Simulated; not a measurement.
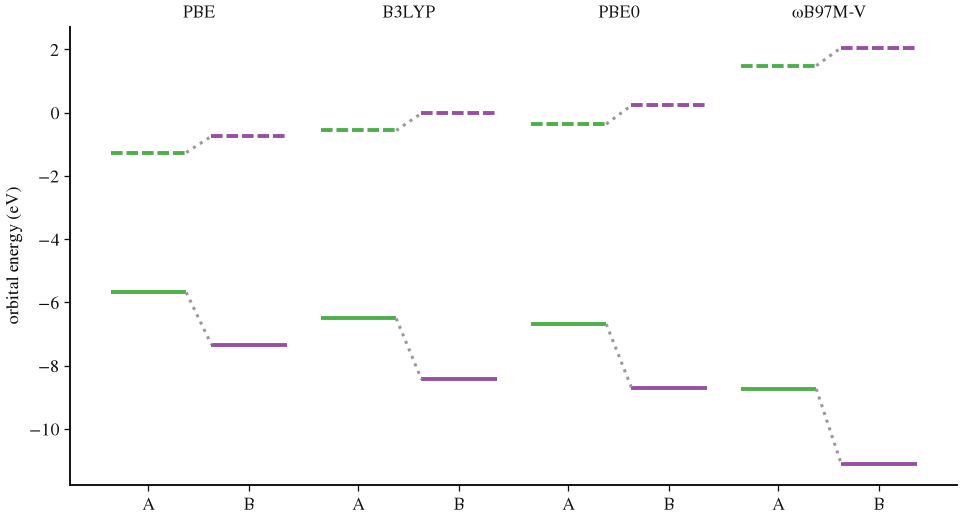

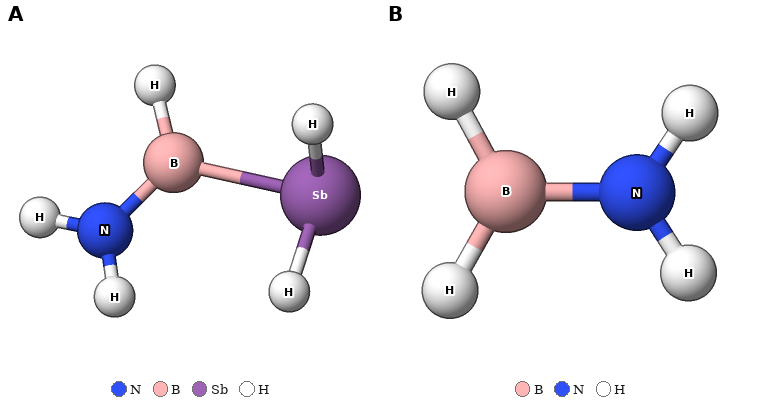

One change: A, BSbNH₅ (SMILES N[BH][SbH2]), becomes B, BNH₄ (SMILES BN). SbH₂ on B is replaced by H. HOMO (solid) and LUMO (dashed) computed in def2-TZVPP at PBE0-D4/def2-TZVP geometries, both minima by their frequencies, gas phase. Empty levels above zero depend strongly on the basis.

What does the change do to HOMO and LUMO?

Answer. PBE: the HOMO falls by 1.65 eV, the LUMO rises by 0.51 eV, and the separation goes from 4.42 to 6.59 eV. B3LYP: the HOMO falls by 1.93 eV, the LUMO rises by 0.54 eV, and the separation goes from 5.94 to 8.41 eV. PBE0: the HOMO falls by 2.01 eV, the LUMO rises by 0.59 eV, and the separation goes from 6.32 to 8.92 eV. ωB97M-V: the HOMO falls by 2.38 eV, the LUMO rises by 0.57 eV, and the separation goes from 10.22 to 13.18 eV.

Do the functionals agree on the effect?

Answer. They agree on the direction for both levels; the HOMO shift lies between −2.38 and −1.65 eV and the LUMO shift between 0.51 and 0.59 eV, while the separations themselves differ by up to 6.6 eV between functionals.

Note: core potentials past krypton; spin-orbit coupling is left out, and with Sb it can shift these values.
